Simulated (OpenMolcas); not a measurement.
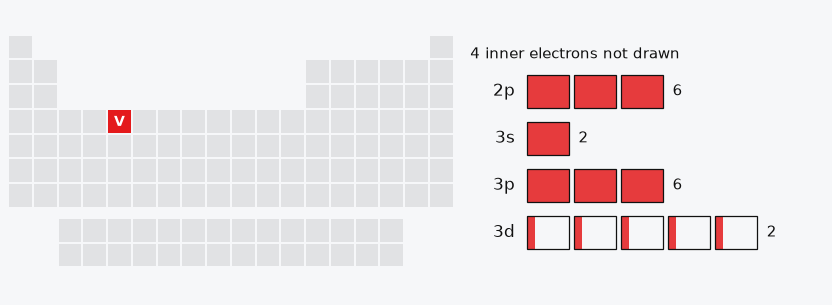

*Left, the place of vanadium in the periodic table; right, the outer shells of the leading configuration of the lowest level: a box for each of the 2l + 1 orbitals, shaded by the share of the shell that is filled, with the electron count at the right.*

# V³⁺ complex: multiconfigurational calculation

V³⁺ with 6 ligands (F; octahedron, 1.986 Å), embedded in KMgF3 by model potentials and point charges, whose field is part of the energies. Computed at this level: state-averaged SS-CASPT2, IPEA shift 0.25, imaginary shift 0.1 hartree, closed shells 3s 3p of the metal and the valence shells of the ligands correlated, active space 2 electrons in the shell 3d, basis ANO-RCC-VTZP on the metal and ANO-RCC-VDZP on the ligands, DKH2 scalar Hamiltonian, spin-orbit coupling by RASSI with atomic mean-field integrals (OpenMolcas).

**Output (extracts)**
```
--- CASPT2 ---
Orbital specifications:
      -----------------------

      Symmetry species                           1   2
                                                ag  au
      Frozen orbitals                            5   6
      Inactive orbitals                         13  15
      Active orbitals                            5   0
      Secondary orbitals                        61  62
      Deleted orbitals                           0   0
      Number of basis functions                 84  83
Type of calculation                        SS-CASPT2
      Fock operator                              state-specific
      IPEA shift                                 0.25
      Real shift                                 0.00
      Imaginary shift                            0.10
      The input orbitals will be transformed to quasi-canonical
Reference energy:       -1547.5027186280
      E2 (Non-variational):      -1.6019271628
      Shift correction:          -0.0009035910
      E2 (Variational):          -1.6028307537
      Total energy:           -1549.1055493818
      Residual norm:              0.0000005865
      Reference weight:           0.74332
      Contributions to the CASPT2 correlation energy
      Active & Virtual Only:         -0.0062080329
      One Inactive Excited:          -0.1304466660
      Two Inactive Excited:          -1.4652724639
Reference energy:       -1547.5027186280
      E2 (Non-variational):      -1.6018466645
      Shift correction:          -0.0009030890
      E2 (Variational):          -1.6027497535
      Total energy:           -1549.1054683816
      Residual norm:              0.0000005695
      Reference weight:           0.74335
      Contributions to the CASPT2 correlation energy
      Active & Virtual Only:         -0.0062082776
      One Inactive Excited:          -0.1303648856
      Two Inactive Excited:          -1.4652735014
::    CASPT2 Root  1     Total energy:  -1549.10554938
::    CASPT2 Root  2     Total energy:  -1549.10546838
::    CASPT2 Root  3     Total energy:  -1549.10568083
::    CASPT2 Root  4     Total energy:  -1549.04115801
::    CASPT2 Root  5     Total energy:  -1549.04120539
::    CASPT2 Root  6     Total energy:  -1549.04111665
::    CASPT2 Root  7     Total energy:  -1548.99410518
::    CASPT2 Root  8     Total energy:  -1548.99412565
::    CASPT2 Root  9     Total energy:  -1548.99413684
::    CASPT2 Root 10     Total energy:  -1548.97143567
--- CASPT2 ---
Orbital specifications:
      -----------------------

      Symmetry species                           1   2
                                                ag  au
      Frozen orbitals                            5   6
      Inactive orbitals                         13  15
      Active orbitals                            5   0
      Secondary orbitals                        61  62
      Deleted orbitals                           0   0
      Number of basis functions                 84  83
Type of calculation                        SS-CASPT2
      Fock operator                              state-specific
      IPEA shift                                 0.25
      Real shift                                 0.00
      Imaginary shift                            0.10
      The input orbitals will be transformed to quasi-canonical
Reference energy:       -1547.4389635023
      E2 (Non-variational):      -1.6174155347
      Shift correction:          -0.0009224329
      E2 (Variational):          -1.6183379676
      Total energy:           -1549.0573014699
      Residual norm:              0.0000003363
      Reference weight:           0.74057
      Contributions to the CASPT2 correlation energy
      Active & Virtual Only:         -0.0126171421
      One Inactive Excited:          -0.1324749163
      Two Inactive Excited:          -1.4723234764
Reference energy:       -1547.4389635022
      E2 (Non-variational):      -1.6174491599
      Shift correction:          -0.0009225659
      E2 (Variational):          -1.6183717258
      Total energy:           -1549.0573352281
      Residual norm:              0.0000003378
      Reference weight:           0.74056
      Contributions to the CASPT2 correlation energy
      Active & Virtual Only:         -0.0126089149
      One Inactive Excited:          -0.1325122697
      Two Inactive Excited:          -1.4723279753
::    CASPT2 Root  1     Total energy:  -1549.05730147
::    CASPT2 Root  2     Total energy:  -1549.05733523
::    CASPT2 Root  3     Total energy:  -1549.05735026
::    CASPT2 Root  4     Total energy:  -1549.05456511
::    CASPT2 Root  5     Total energy:  -1549.05466533
::    CASPT2 Root  6     Total energy:  -1549.00182518
::    CASPT2 Root  7     Total energy:  -1548.98484935
::    CASPT2 Root  8     Total energy:  -1548.98470669
::    CASPT2 Root  9     Total energy:  -1548.98427939
::    CASPT2 Root 10     Total energy:  -1548.96963442
::    CASPT2 Root 11     Total energy:  -1548.96945749
::    CASPT2 Root 12     Total energy:  -1548.96945014
::    CASPT2 Root 13     Total energy:  -1548.91400631
::    CASPT2 Root 14     Total energy:  -1548.91409859
::    CASPT2 Root 15     Total energy:  -1548.84253570
```

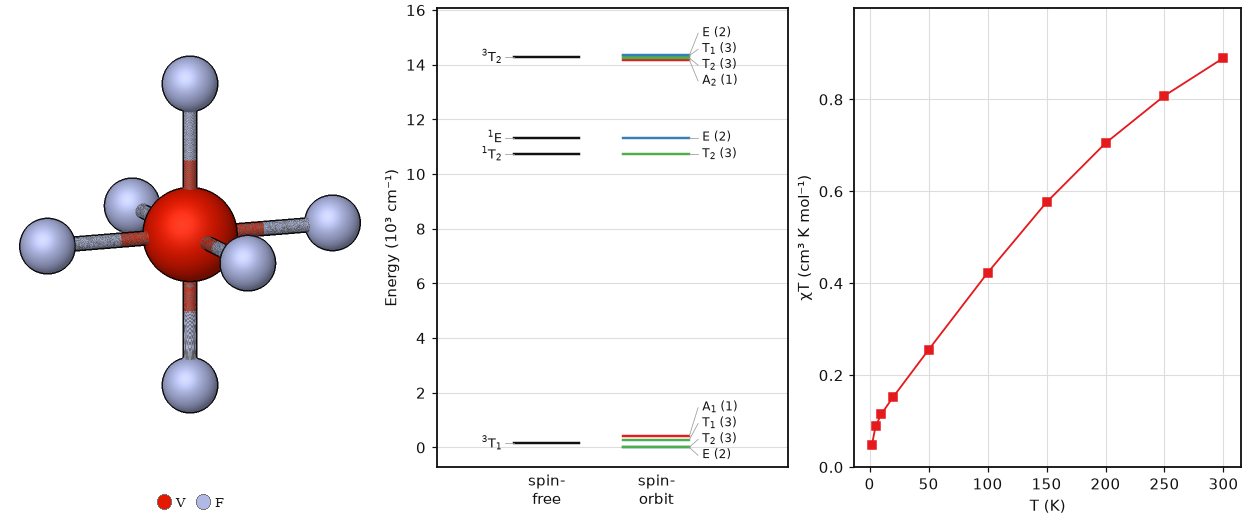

*V³⁺ (3d²) as a dopant in KMgF₃, a cluster with its 6 nearest F⁻ at 1.986 Å (octahedron) embedded in model potentials and point charges; the geometry was set, not optimised, and its levels and susceptibility. Labels give the representation in O, Td, D4 or D3 as the site allows (double group for half-integer spin) where it could be assigned and, in brackets, the degeneracy; spin-free states, where drawn, share the zero of the spin-orbit levels. Powder susceptibility by Van Vleck's formula.*

The ground level is E, doubly degenerate, 100 % from states of spin multiplicity 3. Its principal g values are all close to zero. The next level lies at 5.3 cm⁻¹ (T₂). The lowest spin-free state is ³T₁; of the same spin there follows at 14,100 cm⁻¹ (³T₂) above it. χT is 0.0481 cm³ K mol⁻¹ at 2 K and 0.890 at 300 K, an effective moment of 2.67 μB.

**Input file**
```
&GATEWAY
Basis set
V.ANO-RCC-VTZP.
V1 0.0 0.0 0.0 Angstrom
End of basis
Basis set
F.ANO-RCC-VDZP.
L1 1.986000 0.000000 0.000000 Angstrom
L2 0.000000 1.986000 0.000000 Angstrom
L3 0.000000 0.000000 1.986000 Angstrom
End of basis
Basis set
Mg.EMB-AIMP.Lopez-Moraza.7s4p.1s1p.ECP.KMgF3.
PseudoCharge
* 3 symmetry-unique lattice sites within 7.6 angstrom
End of basis
Basis set
K.EMB-AIMP.Lopez-Moraza.0s.0s.ECP.KMgF3.
PseudoCharge
* 16 symmetry-unique lattice sites within 7.6 angstrom
End of basis
Basis set
Mg.EMB-AIMP.Lopez-Moraza.0s.0s.ECP.KMgF3.
PseudoCharge
* 10 symmetry-unique lattice sites within 7.6 angstrom
End of basis
Basis set
F.EMB-AIMP.Lopez-Moraza.0s.0s.ECP.KMgF3.
PseudoCharge
* 39 symmetry-unique lattice sites within 7.6 angstrom
End of basis
Symmetry
XYZ
AngMom=0.0 0.0 0.0
AMFI
RICD
XField
1521 Angstrom 0
* Evjen-weighted lattice charges
&SEWARD
&RASSCF
FileOrb=start.orb
Symmetry=1
Spin=3
nActEl=2 0 0
Inactive=18 21
Ras2=5 0
CIRoot=10 10 1
SDav=10
CIMx=300
Iter=150 100
PrWF=0.3
OrbListing=Nothing
MaxOrb=0
LevShft=1.0
>>> COPY $Project.JobIph JOB001
&RASSCF
FileOrb=start.orb
Symmetry=1
Spin=1
nActEl=2 0 0
Inactive=18 21
Ras2=5 0
CIRoot=15 15 1
SDav=15
CIMx=300
Iter=150 100
PrWF=0.3
OrbListing=Nothing
MaxOrb=0
LevShft=1.0
>>> COPY $Project.JobIph JOB002
&RASSI
NrOfJobIphs=2 10 15
1 2 3 4 5 6 7 8 9 10
1 2 3 4 5 6 7 8 9 10 11 12 13 14 15
IphNames
JOB001
JOB002
EJob
SpinOrbit
DIPRint=1.0
SOCoupling=1000.0
Subsets=2
Property=9
'ANGMOM' 1 'ANGMOM' 2 'ANGMOM' 3 'MLTPL  1' 1 'MLTPL  1' 2 'MLTPL  1' 3
'AMFI' 1 'AMFI' 2 'AMFI' 3
SOProperty=3
'ANGMOM' 1 'ANGMOM' 2 'ANGMOM' 3
>>> COPY JOB001 $Project.JobIph
&CASPT2
Multistate=10 1 2 3 4 5 6 7 8 9 10
NoMult
Frozen=5 6
IPEA=0.25
Imaginary=0.1
MaxIter=60
WThr=0.0 0.3 0.05
PrWF=0.5
NoMix
>>> COPY JOB002 $Project.JobIph
&CASPT2
Multistate=15 1 2 3 4 5 6 7 8 9 10 11 12 13 14 15
NoMult
Frozen=5 6
IPEA=0.25
Imaginary=0.1
MaxIter=60
WThr=0.0 0.3 0.05
PrWF=0.5
NoMix
```

The file start.orb holds starting orbitals from an earlier step. A driver script formed the levels outside the program, from RASSI's spin-orbit matrix and the CASPT2 energies (for multi-state variants, the effective Hamiltonian), averaged over the components of each term or state. The log and the time are those of the CASPT2 step.

Run as:
```bash
OMP_NUM_THREADS=1 MOLCAS_MEM=2457 MOLCAS_PROJECT=a pymolcas a.inp > a.log  # once for each step of the input, in one work folder
```

**Key numbers**

```
                                 quantity                                                                  value
                                  outcome                                                              converged
      energy of the lowest spin-free term                                                    −1549.10557 hartree
    energy of the lowest spin-orbit level                                                    −1549.10624 hartree
                CASPT2 correlation energy                                                        −1.6028 hartree
largest spread among components of a term                                                             125.1 cm⁻¹
                  lowest reference weight                                                                  0.738
                                 hardware  1 thread of AMD EPYC (Zen 5), 16 GiB of memory available, shared host
                                wall time                                                                   67 s
                              peak memory                                                                0.2 GiB
```

**Notes**

The components of ¹T2, which symmetry makes degenerate, are split by 125 cm⁻¹ in CASPT2. This is an artefact; the levels of such states rest on averages and are uncertain by about as much. Limits: the geometry is set by hand, with no relaxation.
